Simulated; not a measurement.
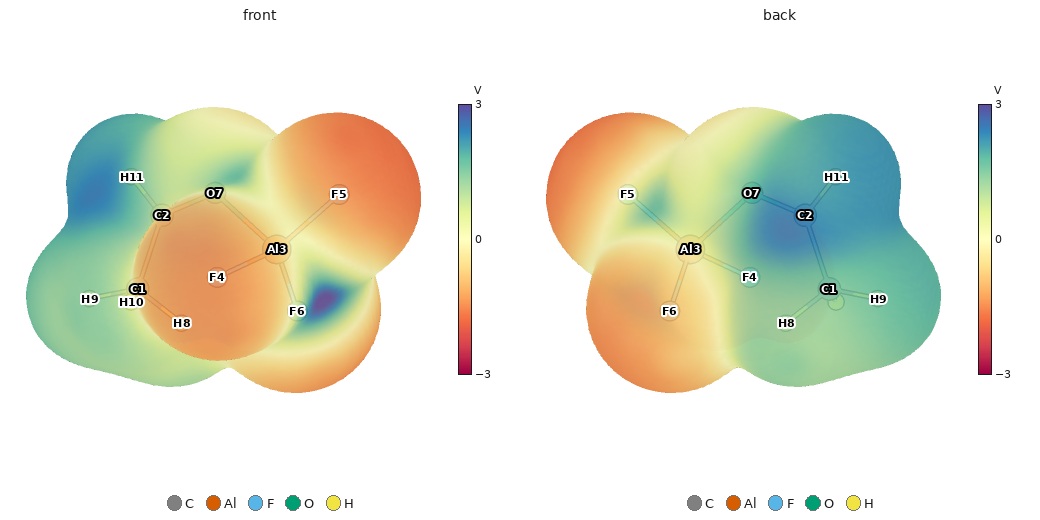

C2H4AlF3O. The molecular electrostatic potential painted on the density surface at 0.002 e/bohr³, seen from the front and from behind; red is negative and blue positive.

Geometry: PBE0-D4/def2-SVP.

These are results of an electronic-structure code, isolated molecule in a Gaussian basis; Kohn-Sham density functional theory, functional PBE0, not measurements.

```xyz
11

C    -0.1172    0.4678   -0.6924
C    -1.0136    1.2418    0.1835
Al    1.1844    2.7898    1.0060
F     1.9038    1.3501    1.4656
F     1.1452    4.0382    2.0935
F     1.4187    3.1443   -0.6129
O    -0.6393    2.1695    0.8959
H     0.3874    1.1792   -1.3713
H    -0.6403   -0.3182   -1.2472
H     0.6926    0.0537   -0.0645
H    -2.0938    0.9958    0.2231
```

### Where is the surface potential most negative and most positive?

The most negative region (about −1.7 V) lies over F5, the most positive (about +2.7 V) over Al3.

The run behind this (11 atoms in its input) took 8.1 s of wall time on 2 threads of Arm Neoverse V2. The command was `dft run input.yaml --threads 2 --pin off --max-ram 5220MiB --events-out events.jsonl --progress --plain --runs-dir runs`. The host was shared, and the program was a development build.
